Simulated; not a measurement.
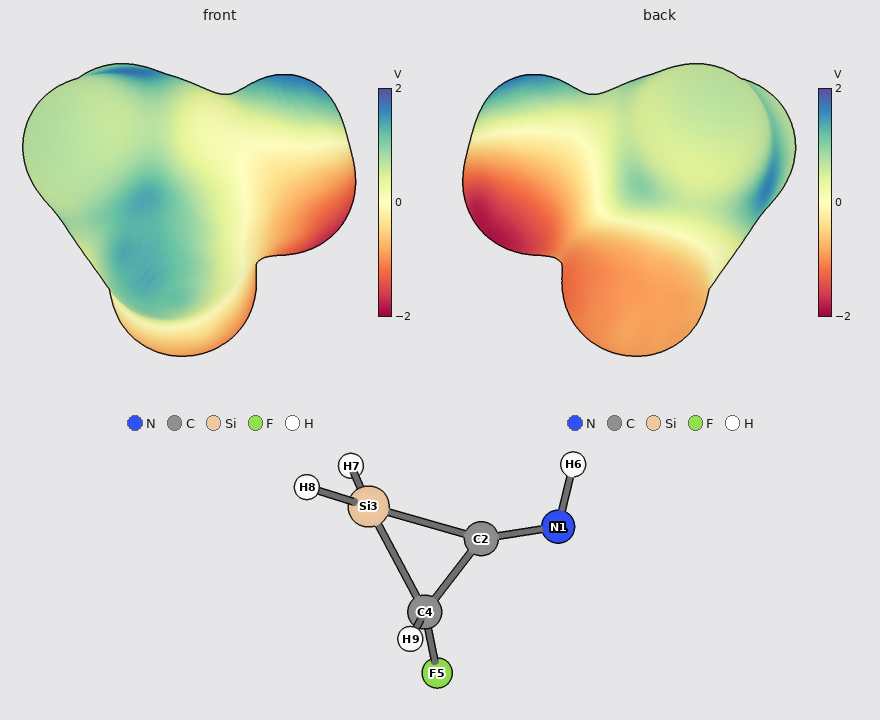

*C$_{2}$H$_{4}$FNSi (SMILES N=C1[SiH2]C1F). The molecular electrostatic potential painted on the density surface at 0.002 e/bohr³, seen from the front and from behind; the colour scale runs from red (negative) to blue (positive). The bare structure is drawn below in the same view.*

Geometry: PBE0-D4/def2-TZVP.

The calculation used RKS PBE0-D4/def2-TZVPP.

| atom | x (Å) | y (Å) | z (Å) |
| --- | --- | --- | --- |
| N | -0.3189 | 1.4778 | -1.2834 |
| C | -0.2498 | 0.4367 | -0.5811 |
| Si | 0.7738 | -0.9417 | 0.1725 |
| C | -0.7053 | 0.0869 | 0.7801 |
| F | -0.8139 | 1.0141 | 1.7661 |
| H | 0.2536 | 1.3967 | -2.1238 |
| H | 2.1632 | -0.5472 | 0.4901 |
| H | 0.5695 | -2.4009 | 0.0171 |
| H | -1.5836 | -0.5688 | 0.7455 |

Where is the surface potential most negative and most positive?

Answer. The most negative region (about −1.8 V) lies over N1, the most positive (about +1.7 V) over Si3 and H6. N1 is a likely acceptor of a hydrogen bond.

The PBE0-D4/def2-TZVPP single point behind this (9 atoms in its input) needed 2.6 s of wall time on 2 threads of Intel Xeon 6975P-C. The command was `dft run in.yaml --threads 2 --pin off --events-out ev --progress --plain --max-ram 4352MiB`. The host was shared, so the time is rough. The program was a development build.
